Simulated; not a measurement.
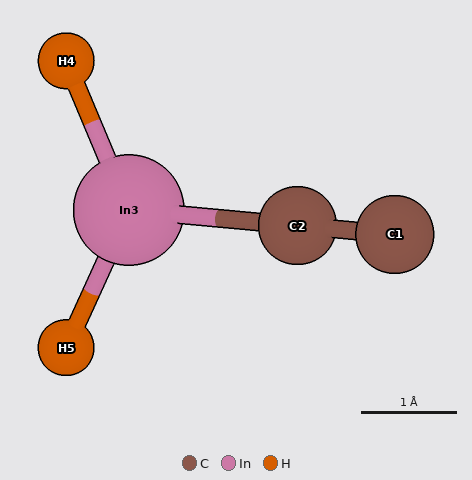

Fig. 1: The input geometry (ball-and-stick view, seen at a tilt; atoms are numbered from 1 in the order of the input). Sticks mark near contacts.

**C2H2In: geometry relaxation**

- system: C2H2In, multiplicity 2
- method: r2SCAN/def2-SVP, UKS, core potentials def2-SVP

Figures and captions count atoms from 1; the log counts them from 0 in places.

**Log**
```
The last accepted step is kept in runs//last_step.txt (removed where the run ends without a failure and the disk answers)
Functional definition: r2SCAN
  name "r2SCAN"
  parameter k0 = 0.174
  parameter k1 = 0.065
  parameter a1 = 4.9479
  exchange = r2scan_x(k0 = k0, k1 = k1, a1 = a1)
  correlation = r2scan_c
748 factors; their error is unknown
mean field evaluation 1: about -7258.1116 eV, gradient 4.0e1 eV
mean field evaluation 2: about -7050.3924 eV, gradient 1.2e2 eV
mean field evaluation 4: about -7272.9287 eV, gradient 6.8e0 eV
mean field evaluation 8: about -7273.3227 eV, gradient 2.3e-1 eV
mean field evaluation 16: about -7273.3104 eV, gradient 1.6e-3 eV
mean field evaluation 32: about -7273.1251 eV, gradient 9.9e-1 eV
mean field -7273.31038141 eV, -267.2892264899 hartree, gradient 1.5e-5 eV, S^2 0.792920; 5 other end points of the search recorded, 0 dependent functions left out
the calculation of the forces begins
reference -7273.31039822 eV, -267.2892271076 hartree; 18, 17 occupied and 46, 47 virtual orbitals, 748 factors
relax step   1: F+E_penalty+E_count = -7273.31038141 eV  Δ(F+E_penalty+E_count) = +0.000e0 eV  max|allowed force component| = 2.461e0 eV/Å  Δτ_max = 0.0000 Å  (117 SCF iters, accepted)
these checks for a lower state are left out or cut short: starts, cluster_reference, orbital_swaps, neighbouring_geometries, increment
748 factors; their error is unknown
mean field -7273.34650667 eV, -267.2905540687 hartree, gradient 1.6e-5 eV, S^2 0.798262; 0 other end points of the search recorded, 0 dependent functions left out
the calculation of the forces begins
reference -7273.34652354 eV, -267.2905546888 hartree; 18, 17 occupied and 46, 47 virtual orbitals, 748 factors
relax step   2: F+E_penalty+E_count = -7273.34650667 eV  Δ(F+E_penalty+E_count) = -3.613e-2 eV  max|allowed force component| = 1.292e-1 eV/Å  Δτ_max = 0.0346 Å  (46 SCF iters, accepted)
these checks for a lower state are left out or cut short: starts, cluster_reference, orbital_swaps, neighbouring_geometries, increment
748 factors; their error is unknown
mean field -7273.34701352 eV, -267.2905726953 hartree, gradient 1.5e-5 eV, S^2 0.798710; 0 other end points of the search recorded, 0 dependent functions left out
the calculation of the forces begins
reference -7273.34703042 eV, -267.2905733163 hartree; 18, 17 occupied and 46, 47 virtual orbitals, 748 factors
relax step   3: F+E_penalty+E_count = -7273.34701352 eV  Δ(F+E_penalty+E_count) = -5.069e-4 eV  max|allowed force component| = 1.957e-2 eV/Å  Δτ_max = 0.0079 Å  (47 SCF iters, accepted)
these checks for a lower state are left out or cut short: starts, cluster_reference, orbital_swaps, neighbouring_geometries, increment
748 factors; their error is unknown
mean field evaluation 64: about -7273.3471 eV, gradient 5.6e-5 eV
mean field -7273.34706179 eV, -267.2905744689 hartree, gradient 1.7e-5 eV, S^2 0.798624; 0 other end points of the search recorded, 0 dependent functions left out
the calculation of the forces begins
reference -7273.34707868 eV, -267.2905750899 hartree; 18, 17 occupied and 46, 47 virtual orbitals, 748 factors
relax step   4: F+E_penalty+E_count = -7273.34706179 eV  Δ(F+E_penalty+E_count) = -4.826e-5 eV  max|allowed force component| = 5.303e-3 eV/Å  Δτ_max = 0.0036 Å  (36 SCF iters, accepted)
748 factors; their error is unknown
mean field evaluation 96: about -7272.6747 eV, gradient 8.1e0 eV
```

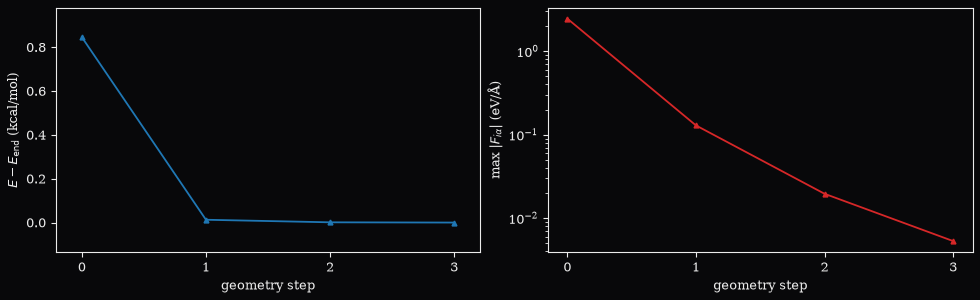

Fig. 2: Progress of the relaxation, step by step (the first geometry is step 0 here and step 1 in the log).

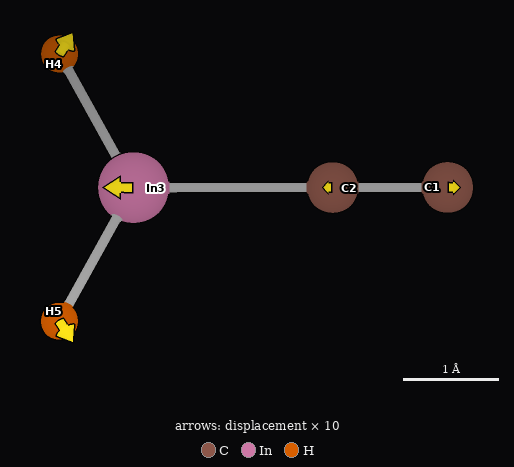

Fig. 3: The starting structure with the displacements as yellow arrows, magnified 10 times (ball-and-stick view, seen at a tilt). The two geometries are laid on each other by the best rigid fit. The energy falls by 0.85 kcal/mol in 3 geometry steps. The largest force component goes from 2.5 to 0.0053 eV/Å. In3 moves most after the best rigid fit: 0.033 Å. By element the largest moves are In 0.033 Å, H 0.030 Å, C 0.014 Å. Among the contacts that change: C1–C2 1.210 → 1.236 Å, C2–In3 2.097 → 2.119 Å. Among the angles that change: H4–In3–H5 126.0° → 129.6°. (Atoms are counted from 1 in the order of the input.)

```
mean field -7273.34706179 eV, -267.2905744689 hartree, gradient 1.7e-5 eV, S^2 0.798624; 6 other end points of the search recorded, 0 dependent functions left out
the calculation of the forces begins
reference -7273.34707868 eV, -267.2905750899 hartree; 18, 17 occupied and 46, 47 virtual orbitals, 748 factors
Total energy: -7273.34707868 eV, -267.2905750899 hartree
Atom 0 at    -0.188078    -1.942196     0.015378 Å, force     0.000260     0.003524     0.000005 eV/Å
Atom 1 at    -0.069223    -0.711883     0.005826 Å, force    -0.000387    -0.005303    -0.000008 eV/Å
Atom 2 at     0.135171     1.396990    -0.011006 Å, force     0.000149     0.001992     0.000008 eV/Å
Atom 3 at     0.680027     2.065529    -1.493574 Å, force     0.000037    -0.000110    -0.000151 eV/Å
Atom 4 at    -0.268897     2.181060     1.459977 Å, force    -0.000059    -0.000104     0.000146 eV/Å
Dipole moment:     0.035621     0.367656    -0.002907 e Å
```

**Trajectory as extended XYZ (Å, eV, eV/Å), 4 frames, from step=1 to step=4**
```
5
Properties=species:S:1:pos:R:3:forces:R:3 step=1 energy=-7273.31038
C    -0.1866   -1.9280    0.0151   -0.2376  -2.4614   0.0189
C    -0.0704   -0.7234    0.0059    0.2139   2.2170  -0.0167
In    0.1319    1.3639   -0.0106    0.0274   0.2811  -0.0030
H     0.6735    2.0815   -1.4688    0.0219  -0.0212  -0.0736
H    -0.2594    2.1955    1.4350   -0.0257  -0.0155   0.0745
5
Properties=species:S:1:pos:R:3:forces:R:3 step=2 energy=-7273.34651
C    -0.1878   -1.9398    0.0153   -0.0126  -0.1292   0.0010
C    -0.0692   -0.7110    0.0058    0.0077   0.0786  -0.0006
In    0.1349    1.3941   -0.0110    0.0094   0.0981  -0.0007
H     0.6815    2.0652   -1.4981   -0.0211  -0.0214   0.0588
H    -0.2704    2.1811    1.4645    0.0166  -0.0261  -0.0586
5
Properties=species:S:1:pos:R:3:forces:R:3 step=3 energy=-7273.34701
C    -0.1883   -1.9442    0.0154    0.0018   0.0196  -0.0001
C    -0.0694   -0.7137    0.0058   -0.0004  -0.0060   0.0000
In    0.1351    1.3959   -0.0110   -0.0013  -0.0129   0.0001
H     0.6795    2.0681   -1.4911    0.0045  -0.0009  -0.0142
H    -0.2678    2.1834    1.4574   -0.0046   0.0002   0.0142
5
Properties=species:S:1:pos:R:3:forces:R:3 step=4 energy=-7273.34706
C    -0.1881   -1.9422    0.0154    0.0003   0.0035   0.0000
C    -0.0692   -0.7119    0.0058   -0.0004  -0.0053   0.0000
In    0.1352    1.3970   -0.0110    0.0001   0.0020   0.0000
H     0.6800    2.0655   -1.4936    0.0000  -0.0001  -0.0002
H    -0.2689    2.1811    1.4600   -0.0001  -0.0001   0.0001
```

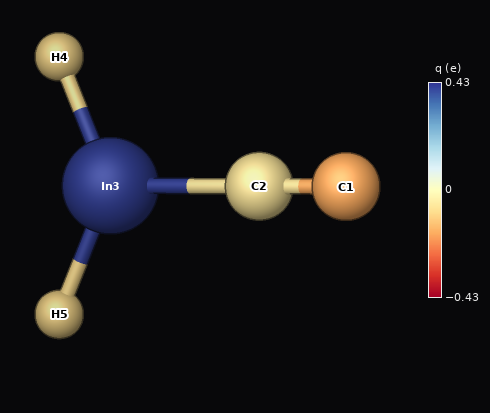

Fig. 4: Mulliken charges, as the colour of each atom (ball-and-stick view, seen at a tilt; atoms are numbered from 1 in the order of the input). By element: C −0.17 to −0.06, In +0.41 and H −0.09 e.

The run was set up as follows.

**Input**
```yaml
basis:
  gaussian: {orbitals: def2-SVP}
crystal:
  periodic: [false, false, false]
  atoms:
    - {symbol: C, position_ang: [-0.186600, -1.928000, 0.015100]}
    - {symbol: C, position_ang: [-0.070400, -0.723400, 0.005900]}
    - {symbol: In, position_ang: [0.131900, 1.363900, -0.010600]}
    - {symbol: H, position_ang: [0.673500, 2.081500, -1.468800]}
    - {symbol: H, position_ang: [-0.259400, 2.195500, 1.435000]}
magnetization: {spin_polarized: true, initial_magnetization: 1}
hamiltonian: {xc: r2scan}
relax: {}
```

Command:
```bash
dft run molecule.yaml --threads 1 --pin off --max-ram 3480MiB --events-out events.jsonl --progress --plain --runs-dir runs
```

**Results in brief**

```tsv
quantity	value
outcome	converged
total energy	−267.290575 hartree
basis functions	64
largest force	0.005 eV/Å
⟨S²⟩	0.799
SCF solution under orbital rotations	stable
dipole moment	1.77 D
hardware	1 thread of Arm Neoverse V2, 112 GiB of memory available, shared host
wall time	40 s
peak memory	0.17 GiB
```
